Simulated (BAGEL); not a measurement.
# NEVPT2(11,9)/def2-TZVPP (density fitting with cc-pvqz-jkfit) run of CHSe (SMILES [CH]=[Se])

What is the vertical doublet–quartet gap of CHSe at NEVPT2(11,9)/def2-TZVPP (density fitting with cc-pvqz-jkfit)? 

Program for the calculation: BAGEL 1.2.2.

2 further runs of the same task are left out: 2 set aside as unsound or not needed.

## 1. The molecule

CHSe: 3 atoms, total charge 0, spin state doublet. SMILES: `[CH]=[Se]`. The shape comes from GFN2-xTB, which is rough for such elements, and wasn't checked as a minimum.

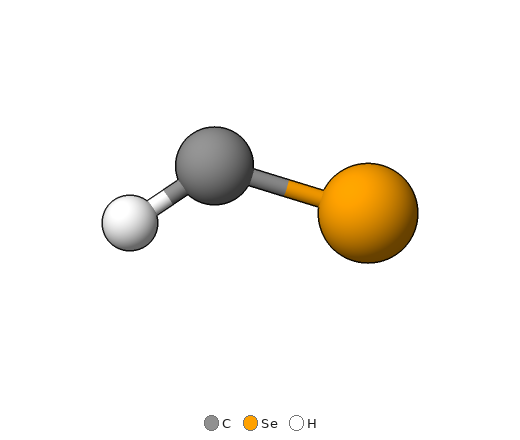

The structure, seen from a chosen angle (carbon grey, selenium orange, hydrogen white).

## 2. A single-point energy at NEVPT2(11,9)/def2-TZVPP (density fitting with cc-pvqz-jkfit)

Input file input.json:

```json
{ "bagel": [

{
  "title": "molecule",
  "basis": "tzvpp",
  "df_basis": "cc-pvqz-jkfit",
  "angstrom": "true",
  "geometry": [
    { "atom": "C", "xyz": [      -0.361730,       0.176040,      -0.175970 ] },
    { "atom": "Se", "xyz": [       1.050190,       0.631980,       0.644060 ] },
    { "atom": "H", "xyz": [      -0.688460,      -0.808020,      -0.468090 ] }
  ]
},

{ "title": "hf", "charge": 1 },

{ "title": "casscf", "nstate": 1, "nact": 9, "nclosed": 15, "nspin": 1, "maxiter": 200, "natocc": "true" },

{ "title": "nevpt2", "nstate": 1, "nact": 9, "nclosed": 15, "nspin": 1, "maxiter": 200, "natocc": "true", "ncore": 10 }

]}
```

Started as:

```bash
$ BAGEL_NUM_THREADS=1 BAGEL input.json > input.out
```

Log:

```text
* using 1 threads per process

  ===============================================================
  ===============================================================

  *** Geometry ***

  { "atom" : "C", "xyz" : [     -0.683571,      0.332667,     -0.332535 ] },
  { "atom" : "Se", "xyz" : [      1.984571,      1.194269,      1.217097 ] },
  { "atom" : "H", "xyz" : [     -1.301001,     -1.526937,     -0.884562 ] },

  Number of auxiliary basis functions:      375

  Since a DF basis is specified, we compute 2- and 3-index integrals:
    o Being stored without compression. Storage requirement is 0.026 GB

  Number of basis functions:       93
  Number of electrons      :       41

    * METHOD: MOLECULE                             0.17

  *** RHF ***

  === Nuclear Repulsion ===
    73.7761239770

      * DIIS with orbital gradients will be used.

  === RHF iteration (tzvpp) ===
      0      -2437.86912265          0.00763360           0.04
      1      -2437.89722961          0.00239489           0.04
      2      -2437.89926494          0.00189336           0.04
      3      -2437.90045365          0.00055592           0.04
      4      -2437.90065845          0.00028528           0.04
      5      -2437.90080134          0.00018650           0.04
[... 11 lines of this table left out ...]
     17      -2437.90095326          0.00000002           0.04
     18      -2437.90095326          0.00000001           0.04
    * SCF iteration converged.

    * Permanent dipole moment:
           (    0.537048,     0.619420,     0.363874) a.u.

    * METHOD: HF                                   0.96

  ---------------------------
      CASSCF calculation
  ---------------------------

    * nstate   :      1
    * nclosed  :     15
    * nact     :      9
    * nvirt    :     69
  === CASSCF iteration (tzvpp) ===

    * Using the second-order algorithm

      0  0     -2438.24384904     8.60e-03      0.13

      1  0     -2438.28452940     1.29e-03      0.39

      2  0     -2438.30223099     7.36e-04      0.37

[... 27 lines of this table left out ...]

     17  0     -2438.30675957     6.95e-09      0.37

    * Second-order optimization converged. *

     guess   0:   closed 11111....            open .....1...

  === FCI iteration ===

      0  0     -2438.20464733     3.69e-03      0.01
      1  0     -2438.28887219     1.71e-03      0.00
      2  0     -2438.30330827     7.48e-04      0.00
      3  0     -2438.30627922     2.71e-04      0.00
      4  0     -2438.30669167     1.02e-04      0.00
      5  0     -2438.30674992     3.92e-05      0.00
[... 12 lines of this table left out ...]
     18  0     -2438.30675957     3.19e-10      0.00
     19  0     -2438.30675957     1.04e-10      0.00
    ** throwing out 1 trial vectors **
     20  0 *   -2438.30675957     3.54e-11      0.00

     * ci vector, state   0, <S^2> = 0.7500
       22222a...     0.9526873586
       2222.a2..     0.1565621415
       222ab2a..    -0.1098137055
       222aa2b..    -0.0694520270
       2.222a..2     0.0622925044
       2222aba..     0.0621307516
       22.22a.2.     0.0574655231
       22b2aaba.     0.0532304656
       22a2baab.     0.0529902538

    * METHOD: CASSCF                               7.01

    * freezing 10 orbitals

  === DF-NEVPT2 calculation ===

    * 3-index integral transformation done
    * assembly done

      NEVPT2 correlation energy:   -0.3053015996      0.25

          (+0)     -0.0849282298
          (+0)'    -0.0049996305
          (+1)     -0.0024574666
          (+1)'    -0.0001552342
          (+2)     -0.0000774995
          (-1)     -0.0244447756
          (-1)'    -0.0772000200
          (-2)     -0.1110387433

      NEVPT2 total energy:       -2438.6120611684

    * METHOD: NEVPT2                              24.22

  ===============================================================
```

Wall time 33 s (1 thread of Arm Neoverse V1, shared host); peak memory 1.4 GiB.

## 3. The quartet, same level

Input file calc.json:

```json
{ "bagel": [

{
  "title": "molecule",
  "basis": "tzvpp",
  "df_basis": "cc-pvqz-jkfit",
  "angstrom": "true",
  "geometry": [
    { "atom": "C", "xyz": [   -0.361730,    0.176040,   -0.175970 ] },
    { "atom": "Se", "xyz": [    1.050190,    0.631980,    0.644060 ] },
    { "atom": "H", "xyz": [   -0.688460,   -0.808020,   -0.468090 ] }
  ]
},
{
  "title": "hf",
  "charge": 1
},
{
  "title": "casscf",
  "nstate": 1,
  "nact": 9,
  "nclosed": 15,
  "nspin": 3,
  "maxiter": 200,
  "natocc": "true"
},
{
  "title": "nevpt2",
  "nstate": 1,
  "nact": 9,
  "nclosed": 15,
  "nspin": 3,
  "maxiter": 200,
  "natocc": "true",
  "ncore": 10
}

]}
```

Started as:

```bash
$ BAGEL_NUM_THREADS=1 BAGEL calc.json > calc.out
```

Log:

```text
* using 1 threads per process

  ===============================================================
  ===============================================================

  *** Geometry ***

  { "atom" : "C", "xyz" : [     -0.683571,      0.332667,     -0.332535 ] },
  { "atom" : "Se", "xyz" : [      1.984571,      1.194269,      1.217097 ] },
  { "atom" : "H", "xyz" : [     -1.301001,     -1.526937,     -0.884562 ] },

  Number of auxiliary basis functions:      375

  Since a DF basis is specified, we compute 2- and 3-index integrals:
    o Being stored without compression. Storage requirement is 0.026 GB

  Number of basis functions:       93
  Number of electrons      :       41

    * METHOD: MOLECULE                             0.17

  *** RHF ***

  === Nuclear Repulsion ===
    73.7761239770

      * DIIS with orbital gradients will be used.

  === RHF iteration (tzvpp) ===
      0      -2437.86912265          0.00763360           0.04
      1      -2437.89722961          0.00239489           0.04
      2      -2437.89926494          0.00189336           0.04
      3      -2437.90045365          0.00055592           0.04
      4      -2437.90065845          0.00028528           0.04
      5      -2437.90080134          0.00018650           0.04
      6      -2437.90091089          0.00010250           0.04
      7      -2437.90094712          0.00004491           0.04
      8      -2437.90095233          0.00001911           0.04
      9      -2437.90095322          0.00000702           0.04
     10      -2437.90095324          0.00000441           0.04
     11      -2437.90095326          0.00000119           0.04
     12      -2437.90095326          0.00000031           0.04
     13      -2437.90095326          0.00000018           0.04
     14      -2437.90095326          0.00000012           0.04
     15      -2437.90095326          0.00000009           0.04
     16      -2437.90095326          0.00000005           0.04
     17      -2437.90095326          0.00000002           0.04
     18      -2437.90095326          0.00000001           0.04
    * SCF iteration converged.

    * Permanent dipole moment:
           (    0.537048,     0.619420,     0.363874) a.u.

    * METHOD: HF                                   0.95

  ---------------------------
      CASSCF calculation
  ---------------------------

    * nstate   :      1
    * nclosed  :     15
    * nact     :      9
    * nvirt    :     69
  === CASSCF iteration (tzvpp) ===

    * Using the second-order algorithm

      0  0     -2438.13856775     8.41e-03      0.06

      1  0     -2438.17361089     1.45e-03      0.34

      2  0     -2438.19265114     8.45e-04      0.31

      3  0     -2438.19547450     1.86e-04      0.33

      4  0     -2438.19555144     5.23e-05      0.33

      5  0     -2438.19555905     1.80e-05      0.33

      6  0     -2438.19556034     7.00e-06      0.33

      7  0     -2438.19556062     3.08e-06      0.34

      8  0     -2438.19556069     1.49e-06      0.33

      9  0     -2438.19556071     7.57e-07      0.33

     10  0     -2438.19556071     3.94e-07      0.33

     11  0     -2438.19556071     2.07e-07      0.33

     12  0     -2438.19556071     1.09e-07      0.33

     13  0     -2438.19556071     5.78e-08      0.33

     14  0     -2438.19556071     3.06e-08      0.33

     15  0     -2438.19556071     1.62e-08      0.32

     16  0     -2438.19556071     8.58e-09      0.31

    * Second-order optimization converged. *

     guess   0:   closed 1111.....            open ....111..

  === FCI iteration ===

      0  0     -2438.14979858     3.94e-03      0.00
      1  0     -2438.19226035     1.10e-03      0.00
      2  0     -2438.19531596     3.08e-04      0.00
      3  0     -2438.19553776     9.16e-05      0.00
      4  0     -2438.19555827     2.83e-05      0.00
      5  0     -2438.19556041     9.92e-06      0.00
      6  0     -2438.19556068     3.46e-06      0.00
      7  0     -2438.19556071     1.18e-06      0.00
      8  0     -2438.19556071     3.42e-07      0.00
      9  0     -2438.19556071     9.82e-08      0.00
     10  0     -2438.19556071     3.28e-08      0.00
     11  0     -2438.19556071     1.32e-08      0.00
     12  0     -2438.19556071     6.07e-09      0.00
     13  0     -2438.19556071     2.80e-09      0.00
     14  0     -2438.19556071     1.15e-09      0.00
     15  0     -2438.19556071     4.16e-10      0.00
     16  0     -2438.19556071     1.18e-10      0.00
     17  0 *   -2438.19556071     3.53e-11      0.00

     * ci vector, state   0, <S^2> = 3.7500
       2222aaa..     0.9832277498

    * METHOD: CASSCF                               5.41

    * freezing 10 orbitals

  === DF-NEVPT2 calculation ===

    * 3-index integral transformation done
    * assembly done

      NEVPT2 correlation energy:   -0.3064038978      0.25

          (+0)     -0.0842734868
          (+0)'    -0.0049410089
          (+1)     -0.0030667989
          (+1)'    -0.0001699214
          (+2)     -0.0000705086
          (-1)     -0.0244125115
          (-1)'    -0.0800159430
          (-2)     -0.1094537188

      NEVPT2 total energy:       -2438.5019646119

    * METHOD: NEVPT2                              19.38

  ===============================================================
```

Wall time 26 s (1 thread of Arm Neoverse V1, shared host); peak memory 1.3 GiB.

## 4. Summary of results

Level: NEVPT2(11,9)/def2-TZVPP (density fitting with cc-pvqz-jkfit), 10 core orbitals frozen.

| quantity | value |
| --- | --- |
| doublet: total energy | -2438.61206 Eh |
| quartet: total energy | -2438.50196 Eh |
| vertical energy of the quartet above the doublet | 2.996 eV |

What this shows: At this shape the quartet lies 3.00 eV (289 kJ/mol) above the doublet.
